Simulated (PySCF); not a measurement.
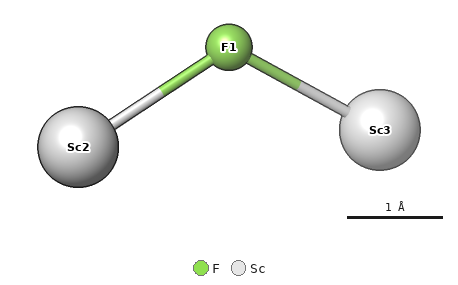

*The structure (ball-and-stick view, seen at a tilt; atoms are numbered from 1 in the order of the input). Sticks mark near contacts.*

Bond lengths as drawn: F–Sc 1.96 Å.

**Frequency calculation of Sc$_{2}$F (charge +1)**

System: Sc$_{2}$F, charge +1.
Method: RKS-based PBE0, F def2-TZVP, Sc def2-TZVP; non-relativistic Hamiltonian; density fitting (PySCF 2.14.0).

## Log
```
init E= -1620.53930041518
  HOMO = -0.321892618968802  LUMO = -0.263595668441425  gap/eV = 1.58634
cycle= 1 E= -1620.53930041518  delta_E= -6.82e-12  |g|= 2.52e-06  |ddm|= 9.55e-06
  HOMO = -0.321893149381779  LUMO = -0.263596539329287  gap/eV = 1.58633
Extra cycle  E= -1620.53930041518  delta_E= 9.09e-13  |g|= 3.63e-06  |ddm|= 9.77e-06
converged SCF energy = -1620.53930041518
```

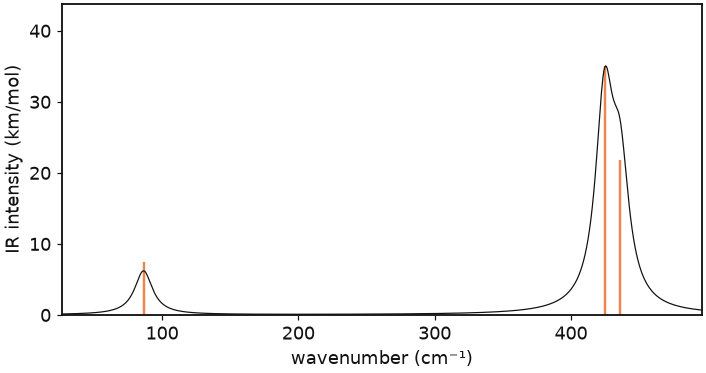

*Harmonic infrared spectrum, unscaled: sticks (degenerate modes added up, dark ones marked on the axis) with a Lorentzian envelope of 16 cm⁻¹ full width, scaled to the tallest stick.*

3 modes from 86 to 436 cm⁻¹, none imaginary. The strongest line is at 425 cm⁻¹ (35 km/mol). All modes, in cm⁻¹ (km/mol): 86 (7.5), 425 (35), 436 (22).

This output came from the following input.

## The input
```python
from pyscf import gto, scf, dft
mol = gto.M(atom='''
F      0.000000     0.000000    -0.797456
Sc     1.703121     0.000000     0.172276
Sc    -1.703121     0.000000     0.172276''',
    basis={'F': 'def2-TZVP', 'Sc': 'def2-TZVP'},
    charge=1, spin=0)
mf = dft.RKS(mol, xc='PBE0')
mf.grids.atom_grid = (75, 302)
aux = {'F': 'def2-universal-JKFIT', 'Sc': 'def2-universal-JKFIT'}
mf = mf.density_fit(auxbasis=aux)
mf.conv_tol = 1e-09
mf.diis_space = 10
mf.max_cycle = 60
mf.verbose = 4
mf.kernel()
```

The script is an equivalent of the set-up of the self-consistent field. The run itself was carried out by a driver, which started from the orbitals of the step before it where there was one and computed the further properties.

Launch command:
```bash
OMP_NUM_THREADS=2 python axn.py task.json out
```

## Summary

```csv
quantity,value
outcome,converged
total energy,−1620.539300 hartree
HOMO,−8.76 eV
LUMO,−7.17 eV
zero-point energy,0.002158 hartree
"wavenumbers, lowest and highest",86 and 436 cm⁻¹
hardware,"2 threads of Arm Neoverse V2, 24 GiB of memory available, shared host"
wall time,47 s (CPU time 82 s)
peak memory,1 GiB
```
